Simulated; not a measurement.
Single-point calculation, with input and output: SiC

The run: single-point calculation of SiC (Fm-3m, 2 atoms in the cell). Method and program: DFT, PBE, plane waves, PAW, no spin polarisation.

The structure was built on a prototype by a generator. Some settings of this run were made unusual or wrong on purpose. The geometry comes from this level: r2SCAN. Figures and captions count atoms from 1; the log counts them from 0 in places.

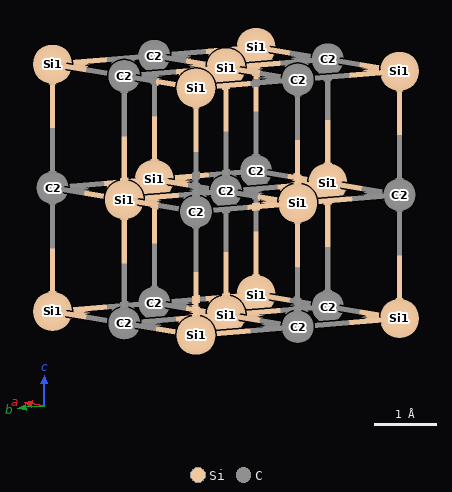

**Figure 1.** The structure (ball-and-stick view of the cell 4 times as large as that of the calculation, set on its symmetry axes, seen at an oblique angle; atoms are numbered from 1 in the order of the input). An atom can appear more than once, as a periodic image.

## Input
```yaml
crystal:
  lattice:
    - [0.0, 2.0138687949, 2.0138687949]
    - [2.0138687949, 0.0, 2.0138687949]
    - [2.0138687949, 2.0138687949, 0.0]
  atoms:
    - { symbol: Si, position: [0.0, 0.0, 0.0] }
    - { symbol: C, position: [0.5, 0.5, 0.5] }
kpoints:
  mp_grid: { grid: [8, 8, 8] }
hamiltonian:
  xc: pbe
scf:
  occupations: { method: methfessel_paxton, width: 1.5 }
  n_extra_bands: 4
output:
  forces: true
  stress: true
  eigenvalues: true
```

Launched with:
```bash
dft run input.yaml --threads 4 --pin off --max-ram 3686MiB --backend cpu --events-out ev --progress --plain --runs-dir out
```

## Log
```
scf.n_extra_bands = 4 over 4 filled bands (N_el = 8.0): the run solves 8 bands
Engine: dft, aarch64-unknown-linux-gnu
Pseudopotentials: kind: paw
Pseudopotential: Si, paw, valence charge 4, recommended cutoff 420 eV (normal), Si.paw
Pseudopotential: C, paw, valence charge 4, recommended cutoff 420 eV (normal), C.paw
Functional definition: PBE
  parameter kappa = 0.804
  parameter beta = 0.06672455060314922
  exchange = pbe_x(kappa = kappa, mu = beta*pi^2/3)
  correlation = pbe_c(beta = beta)
Crystal: 2 atoms, lattice volume = 16.335 Å³
Basis set: ecut = 420 eV, 331 PW (Γ), exchange–correlation on 40×40×40 points (8 copies of the dense FFT grid, shifted against one another)
Bands: 8, of which v1, the nominal top of the filled ones, is band 4 counted from 1 (3 counted from 0)
Symmetry: 48 space group operations
Space group: Fm-3m (ITA 225), of the structure as read, at distance tolerance 2.5e-5 Å
k-points: 29 of 512
Non-local potential: Si, projectors of the file, l = 0: 2, l = 1: 2, l = 2: 2
Non-local potential: C, projectors of the file, l = 0: 2, l = 1: 2, l = 2: 1
PAW form: soft (Blöchl's): semilocal exchange-correlation on the pseudo side does not see the compensation charge
PAW one-centre angular grid: Si, 110 points (default); XC on 64 Gauss nodes
PAW one-centre angular grid: C, 110 points (default); XC on 64 Gauss nodes
Initial density: superposition of atomic densities (neutral atoms: chi_scale 0, normalization atom), corrected by the library's trained network
Initial wavefunctions: pseudopotential atomic-orbital guess
Functional: x = pbe(κ = 0.804, μ = 0.2195149727645171), c = pbe(β = 0.06672455060314922)
SCF iter   1: F=—  HF=-885.660011 eV  |F-HF|=—  |Δ(HF+E_count)|=         —  Δρ=6.37e-3  dr2=6.98e-3  ethr=1.77e-3  ⟨swp⟩=5.0  Hψ=1584  notcnv=0
preconditioner: auto → none  [metal: Δε(μ)=0.357 eV  Ē_g=15.247 eV  σ=1.500 eV  W_gap=0.20  n_scr=0 (ndim 8)  ℏωp=26.0 eV  f_vac=0.000  D(μ)=0.23/eV (n_scr^D=0)]
SCF iter   2: F=—  HF=-885.658047 eV  |F-HF|=—  |Δ(HF+E_count)|=   1.96e-3  S|Δr|=    0.00e0  Δρ=1.68e-3  dr2=2.90e-4  ethr=8.72e-5  ⟨swp⟩=1.6  Hψ=509  notcnv=0
SCF iter   3: F=—  HF=-885.658049 eV  |F-HF|=—  |Δ(HF+E_count)|=   1.98e-6  S|Δr|=    0.00e0  Δρ=6.61e-4  dr2=1.95e-5  ethr=3.63e-6  ⟨swp⟩=2.5  Hψ=343  notcnv=0
SCF iter   4: F=—  HF=-885.658092 eV  |F-HF|=—  |Δ(HF+E_count)|=   4.29e-5  S|Δr|=    0.00e0  Δρ=2.16e-5  dr2=6.25e-8  ethr=1.25e-9  ⟨swp⟩=4.2  Hψ=1416  notcnv=0
SCF iter   5: F=-885.658092 eV  HF=-885.658092 eV  |F-HF|=5.07e-10  |Δ(HF+E_count)|=   8.95e-9  S|Δr|=    0.00e0  Δρ=3.51e-6  dr2=1.56e-9  ethr=7.81e-10  ⟨swp⟩=2.0  Hψ=826  notcnv=0
SCF 1 converged in 5 iterations: F = -885.658092 eV  dr2 = 1.56e-9
  greatest PAW one-centre occupation: 0.648 electrons in one spin orbital (limit 2), on the C atom at site 1 (counted from 0), in its partial waves of l = 0
```

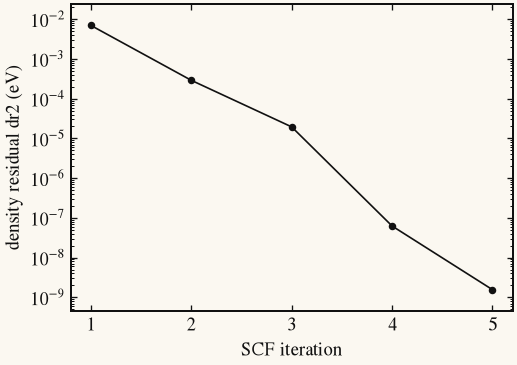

**Figure 2.** Convergence of the self-consistent field: density residual dr2 against the SCF iteration. The residual falls at every step.

```
SCF converged after 5 iterations
Stability not checked: this state was not tested for a lower state beside it, because cold or Methfessel-Paxton smearing, or corrected tetrahedra, fill the levels in a way that the test cannot read (fill_not_monotonic; see scf.lower_state_search)
Free energy (F): -885.658092 eV
Harris-Foulkes:  -885.658092 eV  (|F-HF|=5.07e-10)
Internal energy: -885.730235 eV  (E = F + TS)
E sigma→0 (E₀):  -885.676128 eV
Entropy (-TS):   0.072143 eV (36.071 meV/atom)
Fermi energy:    14.511731 eV
--- Per-component energies (eV) ---
  E_band       = 56.415104
  E_kinetic    = 140.400203
  E_local      = -51.990093  (includes V_loc(G=0)·N_el)
  E_nonlocal   = 49.911781
  E_hartree    = 19.290180
  E_xc         = -106.931885
  E_vxc        = -111.469315  (∫ρ·V_xc dr)
  E_paw        = -611.812698  (= ΣΔE_a)
  E_vpaw       = -9.017558  (= ΣTr[D̂ρ^β])
  E_aug_tail   = 0.000011  (compensation charges beyond the density's cutoff)
  E_ewald      = -324.597733
  E_smearing   = 0.072143  (= −TS)
  E_closure    = -0.000000  (closes the sum)
  Σ components = -885.658092   (vs F -885.658092, Δ=0.00e0)
--- Forces (eV/Å), atoms counted from 1 ---
  atom   1  Si    -0.00000000    -0.00000000    -0.00000000
  atom   2  C      0.00000000    -0.00000000     0.00000000
  max |Σ_I F_I| component: 4.34e-30 eV/Å
--- Stress (GPa, compression-positive) ---
        6.428671      -0.000000      -0.000000
       -0.000000       6.428671       0.000000
       -0.000000       0.000000       6.428671
  P = ⅓ Tr σ = 6.4287 GPa (64.287 kbar)
--- Band table (eV; the first three rows and the last of 29) ---
  k-point 0: bands = ["-4.2639", "14.3708", "14.3708", "14.3708", "22.1178", "23.3231", "23.3231", "23.3231"]
  k-point 1: bands = ["-3.8803", "12.4783", "14.1446", "14.1446", "22.0323", "23.6613", "23.6659", "23.6659"]
  k-point 2: bands = ["-2.7405", "8.8512", "13.7108", "13.7108", "21.0624", "21.8006", "21.8006", "25.0893"]
  k-point 28: bands = ["3.4443", "6.3540", "6.3540", "7.2196", "19.1156", "22.4620", "24.2077", "24.2077"]
```

## Outcome

```tsv
quantity	value
outcome	converged
space group (tolerance 0.01 Å)	Fm-3m (225)
electrons treated	8
free energy	−885.6581 eV
Fermi energy	14.512 eV
band gap	none (metallic)
pressure	6.43 GPa
largest force (length of the vector)	under 0.001 eV/Å
hardware	4 threads of Arm Neoverse N1, 112 GiB of memory available, shared host
peak memory	0.24 GiB
```

## What went wrong

Some settings of this run were drawn to be unusual or wrong. It converged; results that depend on the unusual settings are not reference values.

Run time: the run behind this (2 atoms in its input) took 0.41 s of wall time on 4 threads of Arm Neoverse N1. The machine was shared, so the time is rough. The program was a development build.
